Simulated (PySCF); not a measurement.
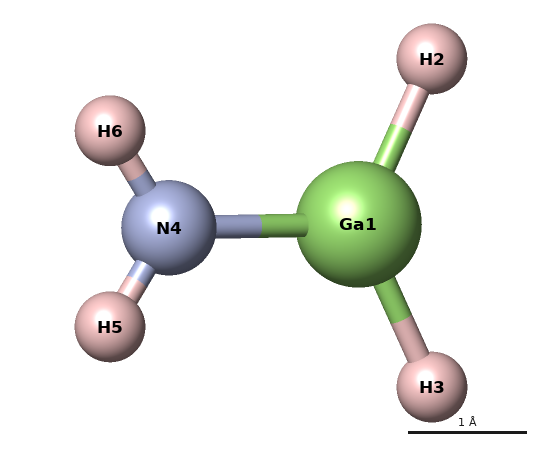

Atoms carry their numbers in the input. The geometry was computed by an optimisation with PBE0-D4/def2-TZVP. No frequency run is at hand to confirm it as a minimum.

Estimate the angles H2–Ga1–H3, H2–Ga1–N4, Ga1–N4–H5, H5–N4–H6.

```tsv
angle	degrees
H2–Ga1–H3	126.5
H2–Ga1–N4	116.7
Ga1–N4–H5	124.1
H5–N4–H6	111.9
```

The PBE0-D4/def2-TZVP relaxation behind this (6 atoms in its input) took 18 s of wall time on 4 threads of Arm Neoverse V1. The host was shared with other jobs, which can slow a run.
